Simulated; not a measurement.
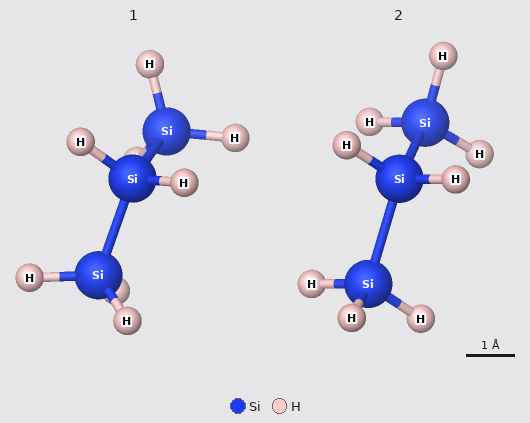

Two geometries of Si3H8, drawn at one scale. One is the start of a relaxation, the other its converged end. A ball-and-stick model, seen from a free direction.

Theory: RKS B3LYP/def2-SVP. (no spin polarisation; force threshold 0.02 eV/Å; at most 40 steps)

Q: Which geometry has the lower energy?

A: Structure 2 is the relaxed one. The run prepares the start of a later molecular dynamics calculation, from a guessed geometry. After 16 geometry steps the energy has fallen by 0.459 eV. Largest force component: 1 eV/Å at the start, 0.017 eV/Å at the end. The forces were under the threshold at step 7 (counted from 0), but the run went on from there. An H atom moves most after the best rigid fit: 1.28 Å. Largest moves by element: H 1.28 Å, Si 0.24 Å. Among the contacts that change: Si–Si 2.218 → 2.359 Å, H–Si 1.460 → 1.496 Å. Bond angles that change, for instance: Si–Si–Si 109.5° → 112.0°. Among other motions, groups turn about Si–Si by about 50°, Si–Si by about 35°.

Cost: the B3LYP/def2-SVP relaxation behind this (11 atoms in its input) needed 47 s (wall time) on 2 threads of Intel Xeon Platinum 8175M (Skylake/Cascade Lake), with a peak memory of 0.21 GiB. The host was shared, and the program was a development build.
